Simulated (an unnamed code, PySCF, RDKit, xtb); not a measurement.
# SiCClO: from the formula to a structure, part 2 of 2

Only the formula SiCClO is given (odd number of electrons). Aim: find the structure of lowest free energy at 298.15 K, then its properties.

xtb, the unnamed code and PySCF; isolated molecules. Earlier steps stand in the parts before.

### 12 The ranking

Energies in kcal/mol from c650; G adds the thermal terms to the CCSD(T)/def2-SVP energy. The columns left of the relaxed level are at the tight-binding geometries.

| label | SMILES | spin | GFN2-xTB | HF/STO-3G | r2SCAN-D4/def2-SVP | B3LYP-D3(BJ)/def2-SVP | HF/def2-SVP | MP2/def2-SVP | CCSD(T)/def2-SVP | G | share at equilibrium | T1 |
| --- | --- | --- | --- | --- | --- | --- | --- | --- | --- | --- | --- | --- |
| c650 | [O][C][Si][Cl] ‡ | doublet | 0.0 | 0.0 | 0.0 | 0.0 | 0.0 | 0.0 | 0.0 | 0.0 | 100.0 % | 0.020 |
| c968 | [Si]O[C]Cl | doublet | 20.3 | 50.1 | 66.1 | 67.8 | 64.6 | 80.6 | 71.3 | 70.8 | < 0.1 % | 0.048 |

‡ marks the bonded skeleton alone, with all bonds drawn single: no Lewis structure was assigned that passes a check against the bond lengths.

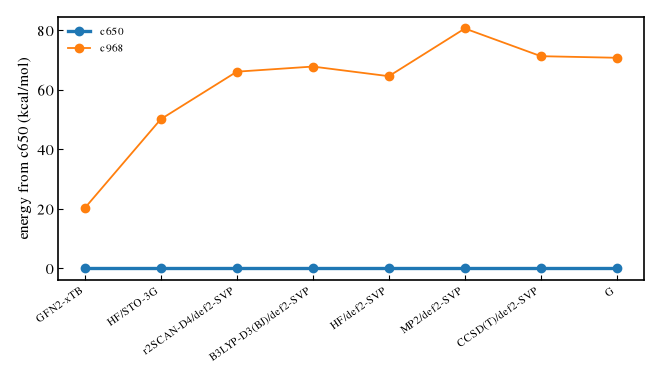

The finalists at each level, measured from c650.

Lowest found: c650, `[O][C][Si][Cl]` ‡, a doublet of point group Cs. Bond lengths: C1–O3 1.150 Å, C1–Si4 1.902 Å, Cl2–Si4 2.139 Å. Angles: O3–C1–Si4 172.5°, C1–Si4–Cl2 91.6°.

```xyz
4

C    -0.1507    0.2487   -0.4989
Cl    1.3024    1.0857    1.8701
O     0.0265    0.0478   -1.6174
Si   -0.6820    0.5180    1.3078
```

‡ marks the bonded skeleton alone, with all bonds drawn single: no Lewis structure was assigned that passes a check against the bond lengths.

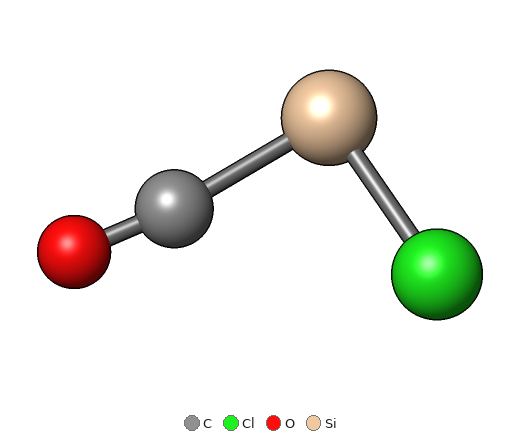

The lowest structure found, seen from a chosen angle (carbon grey, chlorine green, oxygen red, silicon light orange).

### 13 Density, orbitals and dipole (PBE0/def2-TZVPD)

input.yaml reads:

```yaml
crystal:
  periodic: [false, false, false]
  atoms:
    - {symbol: C, position_ang: [-0.150701, 0.248674, -0.498943]}
    - {symbol: Cl, position_ang: [1.302374, 1.085748, 1.870150]}
    - {symbol: O, position_ang: [0.026463, 0.047780, -1.617402]}
    - {symbol: Si, position_ang: [-0.682016, 0.517967, 1.307804]}
basis:
  gaussian: {orbitals: def2-TZVPD}
total_charge: 0
magnetization: {spin_polarized: true, initial_magnetization: 1}
hamiltonian: {xc: pbe0}
output: {forces: true, orbitals: {seedname: orbitals}}
```

On the command line:

```
$ dft run input.yaml --threads 1 --pin off --max-ram 2610MiB --events-out events.jsonl --progress --plain --runs-dir runs
```

The log of the run, shortened:

```text
Warning: RAYON_NUM_THREADS=1 ignored (pool sized by the plan → 1); use --threads N
Functional definition: PBE0
  name "PBE0"
[...]
962 factors; their error is unknown
[...]
mean field -23474.68418699 eV, -862.6787321595 hartree, gradient 5.9e-5 eV, S^2 0.756127; 0 other end points of the search recorded, 0 dependent functions left out
[...]
reference -23474.68422832 eV, -862.6787336783 hartree; 23, 22 occupied and 143, 144 virtual orbitals, 962 factors
Total energy: -23474.68422832 eV, -862.6787336783 hartree
Atom 0 at    -0.150701     0.248674    -0.498943 Å, force     0.122510    -0.124127    -0.704474 eV/Å
Atom 1 at     1.302374     1.085748     1.870150 Å, force    -0.393350    -0.119638    -0.144422 eV/Å
Atom 2 at     0.026463     0.047780    -1.617402 Å, force    -0.162574     0.174276     0.979432 eV/Å
Atom 3 at    -0.682016     0.517967     1.307804 Å, force     0.433414     0.069488    -0.130536 eV/Å
Dipole moment:    -0.205906    -0.074322    -0.129934 e Å
```

It took 25 s on 1 thread of AMD EPYC (Zen 3), shared host; peak memory 0.4 GiB.

### 14 Frequencies after a tight-binding relaxation (GFN2-xTB)

start.xyz reads:

```xyz
4
c650
C     -0.150701     0.248674    -0.498943
Cl     1.302374     1.085748     1.870150
O      0.026463     0.047780    -1.617402
Si    -0.682016     0.517967     1.307804
```

On the command line:

```
$ xtb start.xyz --gfn 2 --ohess tight --uhf 1
```

The log of the run, shortened:

```text
* xtb version 6.7.1
[...]
          :  # basis functions                  28          :
[...]
          :  # electrons                        21          :
[...]
          :  Hamiltonian                  GFN2-xTB          :
[...]
          :  net charge                          0          :
          :  unpaired electrons                  1          :
[...]
   *** convergence criteria satisfied after 15 iterations ***
[...]
   *** GEOMETRY OPTIMIZATION CONVERGED AFTER 13 ITERATIONS ***
[...]
   *** convergence criteria satisfied after 3 iterations ***
[...]
         ::                     SUMMARY                     ::
         :::::::::::::::::::::::::::::::::::::::::::::::::::::
         :: total energy             -12.413043742036 Eh    ::
         :: gradient norm              0.000035231162 Eh/a0 ::
         :: HOMO-LUMO gap              0.751876924241 eV    ::
         ::.................................................::
         :: SCC energy               -12.490417574337 Eh    ::
         :: -> isotropic ES            0.017186023208 Eh    ::
         :: -> anisotropic ES         -0.002428069265 Eh    ::
         :: -> anisotropic XC         -0.003025321749 Eh    ::
         :: -> dispersion             -0.002613545098 Eh    ::
         :: repulsion energy           0.077373832302 Eh    ::
         :: add. restraining           0.000000000000 Eh    ::
         :: total charge               0.000000000000 e     ::
         :::::::::::::::::::::::::::::::::::::::::::::::::::::
[...]
        11        1.0000           -0.3175327              -8.6405 (HOMO)
        12        0.0000           -0.2899015              -7.8886 (LUMO)
[...]
     #   Z          covCN         q      C6AA      α(0)
     1   6 C        1.740     0.070    29.543     8.793
     2  17 Cl       0.804    -0.232   106.386    15.778
     3   8 O        0.857    -0.216    18.329     5.740
     4  14 Si       1.689     0.379   185.874    28.984
[...]
molecular dipole:
                 x           y           z       tot (Debye)
 q only:       -0.656      -0.061       0.401
   full:       -0.030       0.146       0.711       1.847
molecular quadrupole (traceless):
[...]
          | TOTAL ENERGY              -12.413043742068 Eh   |
          | TOTAL ENTHALPY            -12.398572305868 Eh   |
          | TOTAL FREE ENERGY         -12.433025597124 Eh   |
          | GRADIENT NORM               0.000038512635 Eh/α |
[...]
```

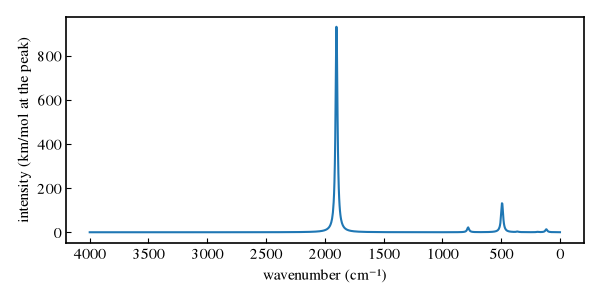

Harmonic infrared spectrum, unscaled, lines broadened by 10 cm⁻¹.

### 15 Electronic excitations (TD-PBE0/def2-SVPD)

mol.xyz reads:

```xyz
4
CClOSi
C     -0.150701     0.248674    -0.498943
Cl     1.302374     1.085748     1.870150
O      0.026463     0.047780    -1.617402
Si    -0.682016     0.517967     1.307804
```

input.py reads:

```python
# O=C=[Si]Cl
from pyscf import gto, dft, tdscf

mol = gto.M(
    atom='mol.xyz',
    basis='def2-svpd',
    max_memory=1860,
    spin=1,
    charge=0,
    verbose=3,
)

mf = dft.UKS(mol, xc='pbe0')
mf = mf.density_fit(auxbasis='def2-universal-jkfit')
mf.max_cycle = 100
mf.grids.level = 2
mf.kernel()
if not mf.converged:
    mf = mf.newton().run(mf.mo_coeff, mf.mo_occ)

energy = mf.e_tot
print(f'total energy: {energy:.8f} hartree')

td = tdscf.TDA(mf)
td.nstates = 5
td.kernel()
td.analyze()
roots = td.e * 27.211386
osc = td.oscillator_strength()
print('state   eV      nm      f')
for i, (w, f) in enumerate(zip(roots, osc), 1):
    print('%3d %9.4f %8.1f %9.5f' % (i, w, 1239.842 / w, f))
```

On the command line:

```
$ OMP_NUM_THREADS=1 python input.py
```

The log of the run:

```text
WARN: HOMO -0.166709803716324 >= LUMO -0.166709803716324

converged SCF energy = -862.30011721714  <S^2> = 0.75550895  2S+1 = 2.0055014
total energy: -862.30011722 hartree
Excitation energies (eV)
[1.64311173 2.67294945 3.38109506 3.59908827 4.54188255]

** Excitation energies and oscillator strengths **
state   eV      nm      f
  1    1.6431    754.6   0.00011
  2    2.6729    463.8   0.00579
  3    3.3811    366.7   0.00648
  4    3.5991    344.5   0.03612
  5    4.5419    273.0   0.08878
```

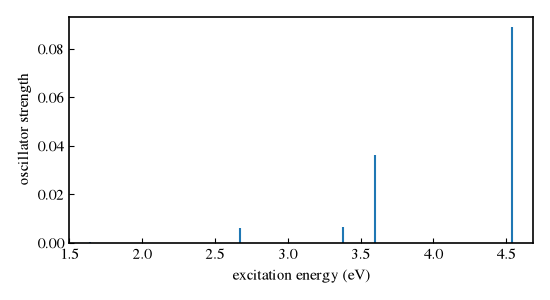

Vertical excitations as sticks.

The roots found:

| excited state | energy (eV) | strength |
| --- | --- | --- |
| 1 | 1.643 | 0.0001 |
| 2 | 2.673 | 0.0058 |
| 3 | 3.381 | 0.0065 |
| 4 | 3.599 | 0.0361 |
| 5 | 4.542 | 0.0888 |

### 16 The cation at the same geometry (PBE0/def2-TZVPD)

input.yaml: that of step 13 with these lines changed.

```diff
@@ -9,5 +9,3 @@
   gaussian: {orbitals: def2-TZVPD}
-total_charge: 0
-magnetization: {spin_polarized: true, initial_magnetization: 1}
+total_charge: 1
 hamiltonian: {xc: pbe0}
-output: {forces: true, orbitals: {seedname: orbitals}}
```

On the command line:

```
$ dft run input.yaml --threads 1 --pin off --max-ram 2610MiB --events-out events.jsonl --progress --plain --runs-dir runs
```

The log of the run:

```text
Warning: RAYON_NUM_THREADS=1 ignored (pool sized by the plan → 1); use --threads N
[... 2 set-up lines as earlier in the session ...]
  parameter a = 0.25
  parameter kappa = 0.804
  parameter beta = 0.06672455060314922
  exchange = (1 - a)*pbe_x(kappa = kappa, mu = beta*pi^2/3) + a*exact_x
  correlation = pbe_c(beta = beta)
962 factors; their error is unknown
mean field evaluation 1: about -23456.4753 eV, gradient 6.8e1 eV
mean field evaluation 2: about -23415.2424 eV, gradient 1.5e2 eV
mean field evaluation 4: about -23465.7433 eV, gradient 1.6e1 eV
mean field evaluation 8: about -23466.2494 eV, gradient 1.2e-1 eV
mean field evaluation 16: about -23466.2970 eV, gradient 5.0e-5 eV
mean field -23466.29704744 eV, -862.3705104659 hartree, gradient 5.1e-5 eV, S^2 0.000000; 0 other end points of the search recorded, 0 dependent functions left out
reference -23466.29708260 eV, -862.3705117581 hartree; 22, 22 occupied and 144, 144 virtual orbitals, 962 factors
Total energy: -23466.29708260 eV, -862.3705117581 hartree
```

Wall time 8.4 s (1 thread of AMD EPYC (Zen 3), shared host); peak memory 0.41 GiB.

Difference from the parent: 8.39 eV. Only this spin of the product was run; a higher spin can lie lower.

### 17 The anion at the same geometry (PBE0/def2-TZVPD)

input.yaml reads:

```yaml
crystal:
  periodic: [false, false, false]
  atoms:
    - symbol: C
      position_ang: [-0.150701, 0.248674, -0.498943]
    - symbol: Cl
      position_ang: [1.302374, 1.085748, 1.870150]
    - symbol: O
      position_ang: [0.026463, 0.047780, -1.617402]
    - symbol: Si
      position_ang: [-0.682016, 0.517967, 1.307804]
basis:
  gaussian:
    orbitals: def2-TZVPD
total_charge: -1
hamiltonian:
  xc: {name: PBE0}
scf:
  lower_state_search: "off"
```

On the command line:

```
$ dft run input.yaml --threads 1 --pin off --max-ram 2610MiB --events-out events.jsonl --progress --plain --runs-dir runs
```

The log of the run, shortened:

```text
Warning: RAYON_NUM_THREADS=1 ignored (pool sized by the plan → 1); use --threads N
[... 2 set-up lines as earlier in the session ...]
[...]
962 factors; their error is unknown
[...]
mean field -23476.13661409 eV, -862.7321078711 hartree, gradient 1.8e-6 eV, S^2 0.000000; 0 other end points of the search recorded, 0 dependent functions left out
reference -23476.13665217 eV, -862.7321092704 hartree; 23, 23 occupied and 143, 143 virtual orbitals, 962 factors
Total energy: -23476.13665217 eV, -862.7321092704 hartree
Checks for a lower state left out: stability, starts, cluster_reference, orbital_swaps, neighbouring_geometries, increment
```

It took 6.9 s on 1 thread of AMD EPYC (Zen 3), shared host; peak memory 0.41 GiB.

Parent less the species with the added electron: 1.45 eV.

### 18 The quartet at the same geometry (PBE0/def2-TZVPD)

input.yaml reads:

```yaml
crystal:
  periodic: [false, false, false]
  atoms:
    - {symbol: C, position_ang: [-0.150701, 0.248674, -0.498943]}
    - {symbol: Cl, position_ang: [1.302374, 1.085748, 1.870150]}
    - {symbol: O, position_ang: [0.026463, 0.047780, -1.617402]}
    - {symbol: Si, position_ang: [-0.682016, 0.517967, 1.307804]}
basis:
  gaussian: {orbitals: def2-TZVPD}
magnetization: {spin_polarized: true, initial_magnetization: 3}
hamiltonian: {xc: pbe0}
```

On the command line:

```
$ dft run input.yaml --threads 1 --pin off --max-ram 2610MiB --events-out events.jsonl --progress --plain --runs-dir runs
```

The log of the run, shortened:

```text
Warning: RAYON_NUM_THREADS=1 ignored (pool sized by the plan → 1); use --threads N
[... 7 set-up lines as earlier in the session ...]
962 factors; their error is unknown
mean field evaluation 1: about -23462.8968 eV, gradient 3.9e1 eV
mean field evaluation 2: about -23355.8416 eV, gradient 1.3e2 eV
mean field evaluation 4: about -23470.5049 eV, gradient 1.7e1 eV
mean field evaluation 8: about -23471.5302 eV, gradient 1.9e-1 eV
mean field evaluation 16: about -23471.5797 eV, gradient 3.3e-3 eV
mean field -23471.57972828 eV, -862.5646454060 hartree, gradient 4.7e-5 eV, S^2 3.756264; 2 other end points of the search recorded, 0 dependent functions left out
reference -23471.57977085 eV, -862.5646469705 hartree; 24, 21 occupied and 142, 145 virtual orbitals, 962 factors
Total energy: -23471.57977085 eV, -862.5646469705 hartree
```

It took 20 s on 1 thread of AMD EPYC (Zen 3), shared host; peak memory 0.41 GiB.

It lies 3.10 eV above the doublet.

### 19 Stability of the SCF solution (PBE0/def2-SVP)

run.py reads:

```python
# O=C=[Si]Cl
from pyscf import gto, dft

system = gto.M(
    atom=[
    ('C', (-0.150701, 0.248674, -0.498943)),
    ('Cl', (1.302374, 1.085748, 1.870150)),
    ('O', (0.026463, 0.047780, -1.617402)),
    ('Si', (-0.682016, 0.517967, 1.307804)),
],
    spin=1,
    basis='def2-svp',
    max_memory=1860,
    verbose=3,
    charge=0,
)

calc0 = dft.UKS(system, xc='pbe0')
calc0 = calc0.density_fit(auxbasis='def2-universal-jkfit')
calc0.max_cycle = 100
calc0.grids.level = 3
calc0.kernel()
if not calc0.converged:
    calc0 = calc0.newton().run(calc0.mo_coeff, calc0.mo_occ)

etot = calc0.e_tot
print('E(%s) = %.9f' % ('PBE0', etot))
mo_i, mo_e, stable_i, stable_e = calc0.stability(internal=True, external=True, return_status=True)
print('stable: internal', stable_i, 'external', stable_e)
```

On the command line:

```
$ OMP_NUM_THREADS=1 python run.py
```

The log of the run:

```text
WARN: HOMO -0.165476654428871 >= LUMO -0.165476654428871

converged SCF energy = -862.283072653122  <S^2> = 0.75468966  2S+1 = 2.0046842
E(PBE0) = -862.283072653
<class 'pyscf.df.df_jk.DFUKS'> wavefunction is stable in the internal stability analysis
<class 'pyscf.df.df_jk.DFUKS'> wavefunction is stable in the real -> complex stability analysis
<class 'pyscf.df.df_jk.DFUKS'> wavefunction has an UHF/UKS -> GHF/GKS instability
stable: internal True external False
```

The stability test raises a flag; for an open shell a flag towards a general spinor solution can be the free rotation of the spin.

### 20 What came out

What follows sums up all 2 parts.

```
                                                        quantity                                                                   value
                                          lowest structure found                                           [O][C][Si][Cl] ‡, doublet, Cs
                                                   next finalist                          [Si]O[C]Cl, doublet, 70.8 kcal/mol higher in G
                       share at equilibrium, among the finalists                                                                 100.0 %
                                                          funnel  20 starts, 6 minima at GFN2-xTB, 6 screening runs, 3 relaxed, 2 ranked
harmonic wavenumbers, lowest and highest (B3LYP-D3(BJ)/def2-SVP)                                                        92 and 2069 cm⁻¹
                             rotational constants, same geometry                                           0.3271, 0.08817, 0.06945 cm⁻¹
                                 dipole moment (PBE0/def2-TZVPD)                                                                  1.22 D
            HOMO energy (highest over α and β) (PBE0/def2-TZVPD)                                                                -6.27 eV
             LUMO energy (lowest over α and β) (PBE0/def2-TZVPD)                                                                -3.33 eV
                           lowest excitation (TD-PBE0/def2-SVPD)                                                     1.64 eV (f = 0.000)
                    strongest of the states computed, same level                                                     4.54 eV (f = 0.089)
              vertical ionisation energy (to the singlet cation)                                                                 8.39 eV
                                      vertical electron affinity                                                                 1.45 eV
                                   vertical quartet less doublet                                                                +3.10 eV
```

In words: The search ends on `[O][C][Si][Cl]` ‡. The margin of 70.8 kcal/mol over the next finalist is beyond the usual error of the last level; it says nothing of structures that weren't ranked. HF/STO-3G, r2SCAN-D4/def2-SVP, B3LYP-D3(BJ)/def2-SVP, HF/def2-SVP and MP2/def2-SVP already put its bonding pattern lowest among the structures in one piece; GFN2-xTB favours the doublet O=[Si]=[C]Cl (c922b, not a finalist). A large T1 diagnostic among the finalists warns that one reference determinant may not suffice. It concerns: the finalist [Si]O[C]Cl (doublet). The stability test raises a flag; for an open shell a flag towards a general spinor solution can be the free rotation of the spin. Lowest found is not proven lowest: the search is finite, and each finalist counts with one conformer.

‡ marks the bonded skeleton alone, with all bonds drawn single: no Lewis structure was assigned that passes a check against the bond lengths.
